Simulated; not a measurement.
**Single-point calculation, with input and output: SiHClO2**

- system: SiHClO2
- method: CCSD(T)/def2-SVP, RHF

The geometry was optimised with r2SCAN/def2-SVP.

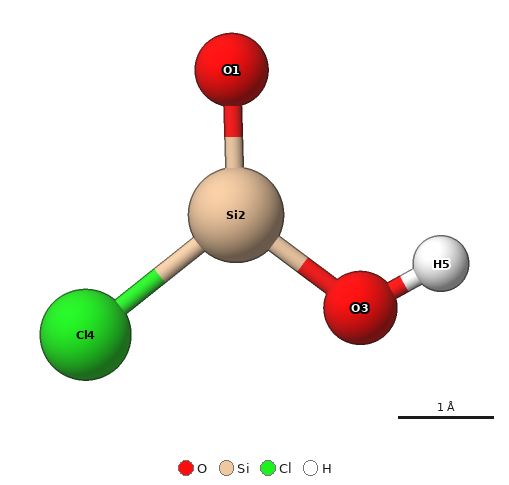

Figure 1. The input geometry (ball-and-stick view, seen on its broad side; atoms are numbered from 1 in the order of the input). Bond lengths as drawn: Cl–Si 2.03 Å, H–O 0.97 Å and O–Si 1.53 to 1.64 Å.

## Input file
```yaml
crystal:
  periodic: [false, false, false]
  atoms:
    - {symbol: O, position_ang: [-1.203393, 0.366370, 1.211202]}
    - {symbol: Si, position_ang: [-0.436482, -0.287662, 0.063224]}
    - {symbol: O, position_ang: [1.120223, -0.787003, 0.033845]}
    - {symbol: Cl, position_ang: [-1.152096, -0.727139, -1.781390]}
    - {symbol: H, position_ang: [1.602348, -0.640666, 0.861119]}
basis:
  gaussian:
    orbitals: def2-SVP
correlation:
  method: ccsd_t
  frozen_orbitals: {Cl: 5, H: 0, O: 1, Si: 5}
scf:
  omitted_lower_state_checks: [cluster_reference, increment]
```

Run as:
```bash
dft run molecule.yaml --threads 1 --pin off --max-ram 3480MiB --events-out events.jsonl --progress --plain --runs-dir runs
```

## What the program printed
```
Functional definition: HF
  name "HF"
  exchange = exact_x
  correlation = 0
these checks for a lower state are left out or cut short: cluster_reference, increment
632 factors; integrals over basis functions are off by at most 7.4e-4 eV
mean field evaluation 1: about -24443.6924 eV, gradient 5.0e1 eV
mean field evaluation 2: about -24443.6943 eV, gradient 5.0e1 eV
mean field evaluation 4: about -24448.5506 eV, gradient 4.1e0 eV
mean field evaluation 8: about -24448.5951 eV, gradient 3.3e-1 eV
mean field -24448.59602054 eV, -898.4693319012 hartree, gradient 2.0e-6 eV, S^2 0.000000; 0 other end points of the search recorded, 0 dependent functions left out
12 core orbitals not correlated: weight in the atoms' cores, before any rotation towards them, 1.000 or more for the frozen orbitals, at most 0.000 for the correlated occupied ones
reference -24448.59602054 eV, -898.4693319012 hartree; 12, 12 occupied and 45, 45 virtual orbitals, 632 factors
second order -16.21075298 eV of doubles, -0.00000000 eV of singles
cycle   1  -16.09280716 eV  change    1.2e-1 eV  update   1.2e-1
cycle   2  -16.50151577 eV  change   -4.1e-1 eV  update   4.1e-2
cycle   3  -16.63586456 eV  change   -1.3e-1 eV  update   2.2e-2
cycle   4  -16.63407147 eV  change    1.8e-3 eV  update   5.6e-3
cycle   5  -16.62852129 eV  change    5.6e-3 eV  update   2.1e-3
cycle   6  -16.62896475 eV  change   -4.4e-4 eV  update   7.0e-4
cycle   7  -16.62881309 eV  change    1.5e-4 eV  update   2.3e-4
cycle   8  -16.62872674 eV  change    8.6e-5 eV  update   9.1e-5
cycle   9  -16.62877076 eV  change   -4.4e-5 eV  update   3.0e-5
cycle  10  -16.62877010 eV  change    6.6e-7 eV  update   1.2e-5
perturbative correction -0.44839913 eV, -0.0164783640 hartree
Total energy: -24465.67318976 eV, -899.0969062949 hartree
Checks for a lower state left out: cluster_reference, increment
```

## Key numbers

| quantity | value |
| --- | --- |
| outcome | converged |
| total energy | −899.096906 hartree |
| SCF energy | −898.469332 hartree |
| MP2 energy | −899.065066 hartree |
| CCSD energy | −899.080428 hartree |
| correlation energy | −0.627574 hartree |
| (T) correction | −0.016478 hartree |
| basis functions | 69 |
| T1 diagnostic | 0.017 |
| SCF solution under orbital rotations | stable |
| hardware | 1 thread of Arm Neoverse V1, 24 GiB of memory available, shared host |
| wall time | 2.1 s |
| peak memory | 0.15 GiB |
